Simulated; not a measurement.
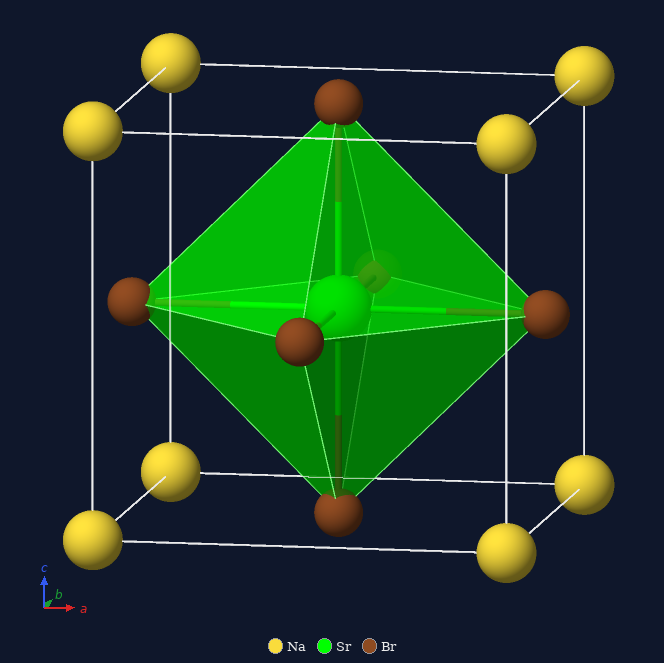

Shown here is a polyhedral view of the crystal, taken slightly off an axis. The unit cell is outlined; an atom on or near a face, edge or corner is repeated at each equivalent position.

NaSrBr₃, a = 5.928 Å, b = 5.928 Å, c = 5.839 Å, α = 90.00°, β = 90.00°, γ = 90.00°. Strictly the space group is P4/mmm (No. 123, within 0.01 Å). It is a distorted form of a primitive cubic structure, space group Pm-3m (No. 221) within 0.25 Å: cubic perovskite. Its origin is a structure type filled with these elements by a generator (whether the compound takes this form wasn't checked). The cell was then strained or its atoms displaced on purpose. It was run through an electronic-structure code as a DFT input.

This one geometry was computed with an electronic-structure code (DFT, plane waves, PAW) at three levels of theory: HSE06, r2SCAN and PBE. It was relaxed with r2SCAN and then strained.

> How does the band gap change with the level of theory?

PBE: a gap of 2.98 eV, indirect; r2SCAN: a gap of 3.71 eV, indirect; HSE06: a gap of 4.09 eV, indirect.

> Collect the results in a table.

| level | cutoff (eV) | k-mesh of the run's cell | gap (eV) | pressure (GPa) |
| --- | --- | --- | --- | --- |
| HSE06 | 420 | 4×4×4 | 4.09 | 0.4 |
| r2SCAN | 500 | 4×4×4 | 3.71 | 0.3 |
| PBE | 420 | 4×4×4 | 2.98 | 0.6 |

Gaps are taken on the k-mesh, the band path or extra points of each run.

Wall times with 5 atoms in the input: PBE single point, 2.4 s; r2SCAN single point, 6.5 s; HSE06 single point, 97 s. They ran on 4 threads of Arm Neoverse V1. Launch command: `dft run input.yaml --threads 4 --pin off --max-ram 4608MiB --backend cpu --events-out ev --progress --plain --runs-dir out`. The times give a sense of scale, and aren't a controlled comparison. The hosts were shared, and the program was a development build.
